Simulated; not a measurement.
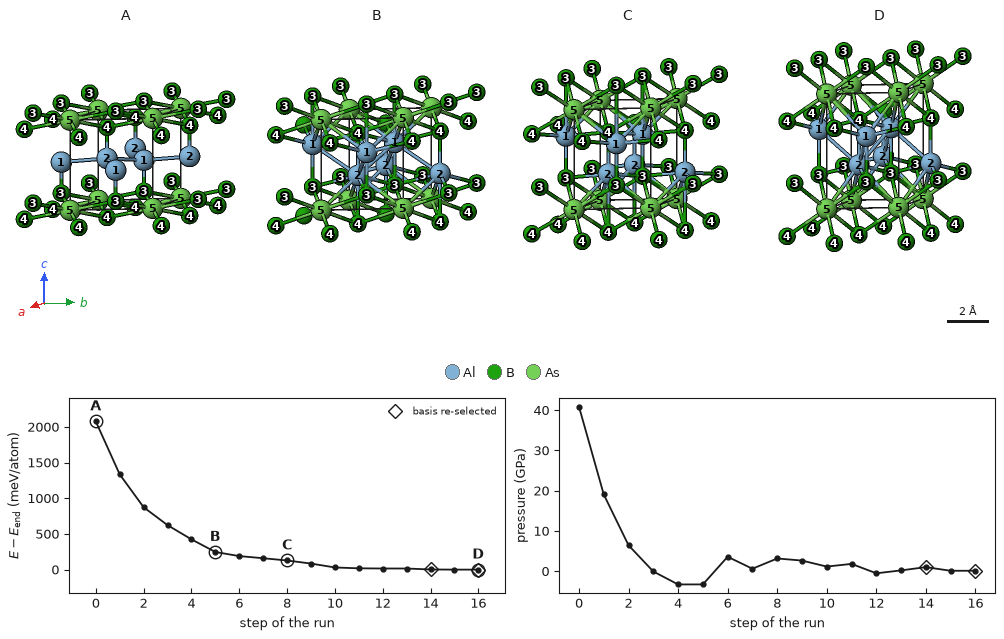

Frames of a relaxation of crystalline Al2B2As (a generated structure, set up in P-3m1) (coarse preliminary run), marked on the history of the run. The picture is a ball-and-stick view of the cell of the calculation, seen slightly off an axis.

Computed with DFT PBE, scalar-relativistic, plane waves, PAW. (plane-wave cutoff 420 eV; k-point mesh 6 × 6 × 4; occupations gaussian; smearing width 0.1 eV; no spin polarisation; cell and atoms relaxed; force threshold 0.04 eV/Å; at most 70 steps)

### Describe the path.

The largest moves relative to the cell, 1.03 Å, are those of Al1 and Al2. Al2 goes along −c. Largest moves by element: Al 1.03 Å, B 0.75 Å. As stays in place. Cell: a = b 4.181 → 3.638 Å (−13.0 %), c 4.523 → 5.777 Å (+27.7 %). Volume −3.3 %. Near-neighbour distances that change, for instance: Al1–B4 3.041 → 2.178 Å, Al1–B3 1.560 → 2.273 Å, Al1–As5 3.408 → 2.928 Å, Al1–Al2 2.431 → 2.701 Å. Among the angles between lasting bonds that change: Al2–Al1–Al2 118.6° → 84.7°. The space group stays P-3m1 (No. 164). The energy falls by 2076 meV per atom in 14 accepted moves (16 points after the start). The largest force component goes from 16 to 0.03 eV/Å. Pressure: 40.89 GPa at the start and 0.12 GPa at the end. At 2 points the geometry stayed and the basis and grid were re-selected for the new cell (energy shift of 13.6 meV per atom at most each time). From step 0 to 5: Al atoms move most (0.87 Å), volume −0.5 %, energy −1829 meV per atom. From step 5 to 8: B atoms move most (0.35 Å), volume −4.0 %, energy −119 meV per atom. From step 8 to 16: Al atoms move most (0.19 Å), volume +1.2 %, energy −128 meV per atom.

Run time: the PBE cell relaxation behind this (5 atoms in its input) needed 33 s on one thread of Intel Xeon Platinum 8488C (Sapphire Rapids), with a peak memory of 0.42 GiB. Launch command: `dft run input.yaml --threads 1 --pin off --max-ram 2560MiB --backend cpu --events-out ev --progress --plain --runs-dir out`. The host was shared, so the time is rough. The program was a development build.
